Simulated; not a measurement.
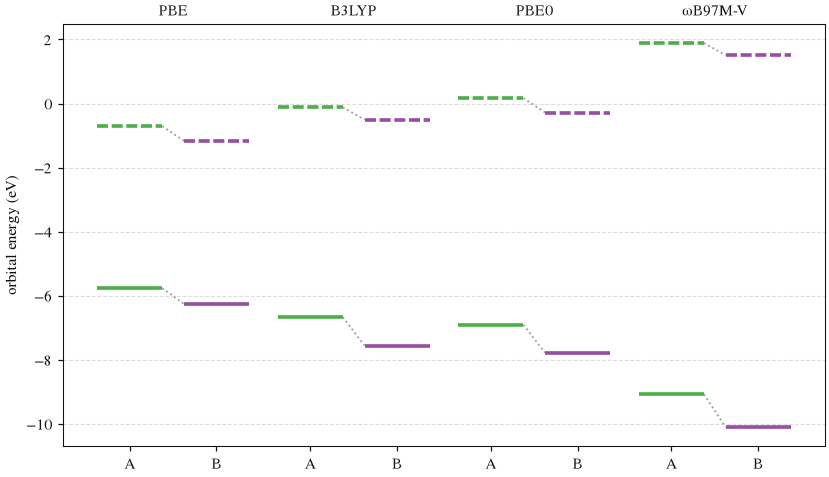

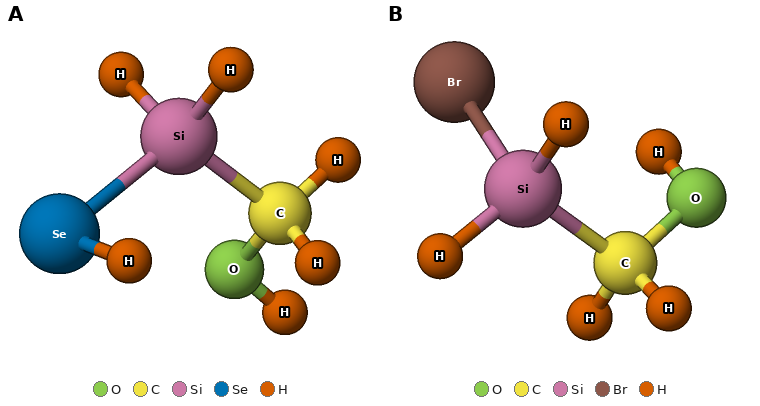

One change: A, CH₆OSeSi (SMILES OC[SiH2][SeH]), becomes B, CH₅BrOSi (SMILES OC[SiH2]Br). SeH on Si is replaced by Br. HOMO (solid) and LUMO (dashed) computed in def2-TZVPP at PBE0-D4/def2-TZVP geometries, both minima by their frequencies, gas phase. Empty levels above zero depend strongly on the basis.

**What does the change do to HOMO and LUMO?**

PBE: the HOMO falls by 0.50 eV, the LUMO falls by 0.46 eV, and the separation goes from 5.05 to 5.09 eV. B3LYP: the HOMO falls by 0.88 eV, the LUMO falls by 0.39 eV, and the separation goes from 6.55 to 7.05 eV. PBE0: the HOMO falls by 0.87 eV, the LUMO falls by 0.45 eV, and the separation goes from 7.08 to 7.50 eV. ωB97M-V: the HOMO falls by 1.03 eV, the LUMO falls by 0.38 eV, and the separation goes from 10.96 to 11.61 eV.

**Do the functionals agree on the effect?**

They agree on the direction for both levels; the HOMO shift lies between −1.03 and −0.50 eV and the LUMO shift between −0.46 and −0.38 eV, while the separations themselves differ by up to 6.5 eV between functionals.

Note: one conformer of each flexible molecule.
